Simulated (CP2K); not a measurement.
**PM3 run of C3H3Cl (SMILES C=C[C]Cl)**

We compute energy and forces of C3H3Cl. 

The results are computed with CP2K 2026.2.

### Step 1. The system as given

C3H3Cl has 7 atoms, charge 0, and is taken as a triplet. As SMILES, `C=C[C]Cl`. The shape is that of a GFN2-xTB optimisation.

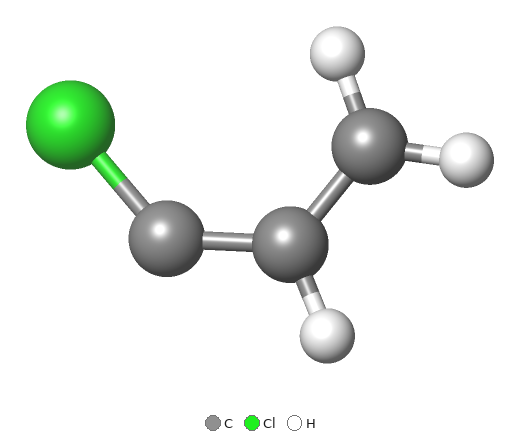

Viewed from a chosen angle; carbon grey, chlorine green, hydrogen white.

### Step 2. Energy and gradient at PM3

Input file mol.inp:

```
&GLOBAL
   PROJECT_NAME mol
   RUN_TYPE ENERGY_FORCE
   PRINT_LEVEL MEDIUM
&END GLOBAL

&FORCE_EVAL
   METHOD QS
   &DFT
      CHARGE 0
      MULTIPLICITY 3
      LSD T
      &QS
         METHOD PM3
         EPS_DEFAULT 1.0E-10
         &SE
            &COULOMB
               CUTOFF [angstrom] 50
               RC_RANGE [angstrom] 0
            &END COULOMB
            &EXCHANGE
               CUTOFF [angstrom] 50
               RC_RANGE [angstrom] 0
            &END EXCHANGE
         &END SE
      &END QS
      ! no periodic images
      &POISSON
         PERIODIC NONE
         POISSON_SOLVER ANALYTIC
      &END POISSON
      &SCF
         SCF_GUESS ATOMIC
         EPS_SCF 1.0E-07
         MAX_SCF 30
         &OT ON
            MINIMIZER DIIS
            PRECONDITIONER FULL_SINGLE_INVERSE
         &END OT
         &OUTER_SCF
            EPS_SCF 1.0E-07
            MAX_SCF 5
         &END OUTER_SCF
      &END SCF
      ! extra output
      &PRINT
         &MOMENTS
            PERIODIC F
            REFERENCE COM
            MAX_MOMENT 1
         &END MOMENTS
         &MO_CUBES
            NLUMO 5
            NHOMO -1
            WRITE_CUBE F
         &END MO_CUBES
         &HIRSHFELD OFF
         &END HIRSHFELD
      &END PRINT
   &END DFT
   ! atoms, cell and kinds
   &SUBSYS
      ! vacuum box
      &CELL
         ABC [angstrom] 18.9 19.7 17.7
         PERIODIC NONE
      &END CELL
      &COORD
         C     -0.045150     0.968510     0.121990
         C      0.526820    -0.278220     0.224370
         C     -0.013550    -1.443330    -0.221760
         Cl    -1.417150    -1.822210    -0.989650
         H      0.459740     1.835360     0.505510
         H     -1.005000     1.103450    -0.342830
         H      1.494290    -0.363560     0.702370
      &END COORD
      &TOPOLOGY
         &CENTER_COORDINATES
         &END CENTER_COORDINATES
      &END TOPOLOGY
   &END SUBSYS
   ! extra output
   &PRINT
      &FORCES ON
      &END FORCES
   &END PRINT
&END FORCE_EVAL
```

The run is started by

```console
$ OMP_NUM_THREADS=1 cp2k.psmp -i mol.inp -o mol.out
```

The log of the run:

```text
CP2K| version string:                                       CP2K version 2026.2
 CP2K| Input file name                                                   mol.inp

[... 175 lines left out ...]
  Step     Update method      Time    Convergence         Total energy    Change
[... 19 lines left out ...]
  outer SCF iter =    1 RMS gradient =   0.67E-02 energy =        -26.2310274614
[... 31 lines left out ...]
  Heat of formation [kcal/mol]:                                63.51213082535458
[... 23 lines left out ...]
  *** SCF run converged in     9 steps ***
[... 11 lines left out ...]
  outer SCF iter =    3 RMS gradient =   0.90E-07 energy =        -26.2984487459
[... 15 lines left out ...]
 SE_DIPOLE| Moment [a.u.]           0.13566533      -0.31801983       0.02147772
[... 3 lines left out ...]
 *** WARNING in qs_scf_post_se.F:140 :: Printing of MO cube files not ***
[... 44 lines left out ...]
 -------------------------------------------------------------------------------
```

It took 1.8 s on 1 thread of Arm Neoverse N1, shared host; peak memory 0.14 GiB.

### Step 3. Outcome

Level: PM3.

| quantity | value |
| --- | --- |
| total energy | -26.29845 Eh |
| dipole moment | 0.88 D |
| heat of formation | 63.5 kcal/mol |
| largest force on an atom | 2.559 eV/Å |

The largest force is 2.56 eV/Å: the shape isn't a stationary point for this species at this level.
